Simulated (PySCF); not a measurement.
## Atomic calculation, with input and output: Te²⁺

System: Te²⁺, configuration 1s2 2s2 2p6 3s2 3p6 3d10 4s2 4p6 4d10 5s2 5p2, multiplicity 3.
Method: unrestricted r2SCANh, aug-cc-pVDZ-PP with ECP28, scalar-relativistic core potential (PySCF).

## Input
```python
from pyscf import gto, scf, dft, mp, cc
mol = gto.M(atom="Te 0 0 0", charge=2, spin=2, symmetry="D2h",
            basis="aug-cc-pVDZ-PP",
            ecp="aug-cc-pVDZ-PP")
mf = dft.UKS(mol, xc="HYB_MGGA_XC_R2SCANH")
mf.irrep_nelec = {'Ag': (4, 4), 'B1g': (1, 1), 'B2g': (1, 1), 'B3g': (1, 1), 'B1u': (2, 1), 'B2u': (2, 1), 'B3u': (1, 1)}
mf.kernel()
```

The script is an equivalent of what the driver set up; the driver started from orbitals of its own, so the log can be shorter than this script's would be, and it computed the properties (radii, ⟨L²⟩, response) afterwards. It held the occupations shell by shell, which the script's counts by irreducible representation don't always enforce.

Hardware: 1 CPU thread, shared host.

## The program's output (extracts)
```
damping factor = 0
level_shift factor = 0
DIIS = <class 'pyscf.scf.diis.CDIIS'>
diis_start_cycle = 1
diis_space = 10
diis_damp = 0
SCF conv_tol = 1e-09
SCF conv_tol_grad = None
number electrons alpha = 12  beta = 10
XC functionals = HYB_MGGA_XC_R2SCANH
    M. Bursch, H. Neugebauer, S. Ehlert, and S. Grimme.,  J. Chem. Phys. 156, 134105 (2022)
cycle= 1 E= -267.051587596254  delta_E= -0.00519  |g|= 0.01  |ddm|= 0.377
cycle= 2 E= -267.051662898582  delta_E= -7.53e-05  |g|= 0.00265  |ddm|= 0.0408
cycle= 3 E= -267.051666255462  delta_E= -3.36e-06  |g|= 0.00066  |ddm|= 0.00613
cycle= 4 E= -267.051666489679  delta_E= -2.34e-07  |g|= 2.13e-05  |ddm|= 0.00187
cycle= 5 E= -267.051666490166  delta_E= -4.87e-10  |g|= 1.95e-06  |ddm|= 0.00011
converged SCF energy = -267.051666490166  <S^2> = 2.0036114  2S+1 = 3.0024066
```

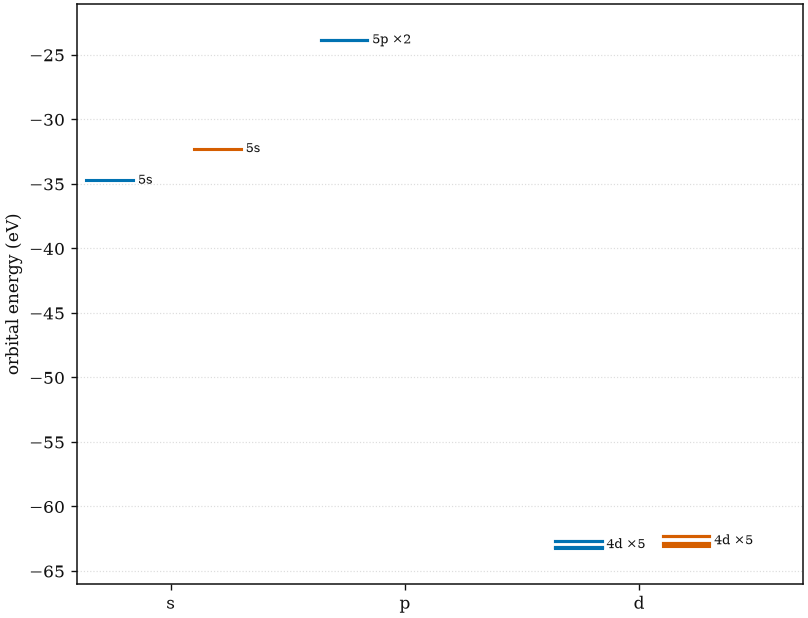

Fig. 1: Orbital energies of the mean field, from the top down to −63.2 eV, by angular momentum, α spin at the left of each column and β at the right; ×n counts the orbitals under one label. The highest filled orbital is 5p α at −23.9 eV, the lowest empty one p α at −22.4 eV.

## Summary

| quantity | value |
| --- | --- |
| outcome | converged |
| total energy (valence electrons, under a core potential) | −267.051666 hartree |
| ⟨S²⟩ | 2.004 |
| ⟨L²⟩ | 2.01 |
| SCF iterations | 5 |
| CPU time | 0.7 s (integrals apart) |
